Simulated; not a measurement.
**Run report: BH₂, single-point calculation**

- system: BH₂, multiplicity 2
- method: B3LYP/def2-TZVPP, UKS

The geometry was optimised with wB97X-V/def2-SVP.

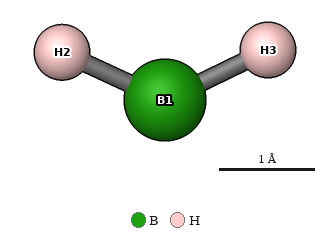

*The input geometry (ball-and-stick view, seen on its broad side; atoms are numbered from 1 in the order of the input).*

## Results in brief

```csv
quantity,value
outcome,converged
total energy,−25.946204 hartree
basis functions,59
⟨S²⟩,0.751
SCF solution under orbital rotations,stable
hardware,"1 thread of Arm Neoverse V1, 24 GiB of memory available, shared host"
wall time,0.62 s
peak memory,0.084 GiB
```

## The input
```yaml
crystal:
  periodic: [false, false, false]
  atoms:
    - {symbol: B, position_ang: [-0.141412, 0.028627, -0.088556]}
    - {symbol: H, position_ang: [-1.113189, -0.590150, 0.268801]}
    - {symbol: H, position_ang: [-0.054899, 0.896524, -0.921746]}
basis:
  gaussian: {orbitals: def2-TZVPP}
magnetization: {spin_polarized: true, initial_magnetization: 1}
hamiltonian: {xc: {name: B3LYP}}
```

Run as:
```bash
dft run molecule.yaml --threads 1 --pin off --max-ram 3480MiB --events-out events.jsonl --progress --plain --runs-dir runs
```

## Log
```
Functional definition: B3LYP
  name "B3LYP"
  parameter a0 = 0.2
  parameter ax = 0.72
  parameter ac = 0.81
  exchange = (1 - a0 - ax)*slater_x + ax*b88_x + a0*exact_x
  correlation = (1 - ac)*vwn_rpa_c + ac*lyp_c
287 factors; their error is unknown
mean field evaluation 1: about -705.5022 eV, gradient 8.5e0 eV
mean field evaluation 2: about -705.9152 eV, gradient 4.1e0 eV
mean field evaluation 4: about -706.0373 eV, gradient 1.2e-1 eV
mean field evaluation 8: about -706.0320 eV, gradient 1.9e-2 eV
mean field evaluation 16: about -705.3768 eV, gradient 3.5e0 eV
mean field -706.03199236 eV, -25.9461971534 hartree, gradient 5.4e-5 eV, S^2 0.751490; 1 other end points of the search recorded, 0 dependent functions left out
reference -706.03217782 eV, -25.9462039691 hartree; 4, 3 occupied and 55, 56 virtual orbitals, 287 factors
Total energy: -706.03217782 eV, -25.9462039691 hartree
```
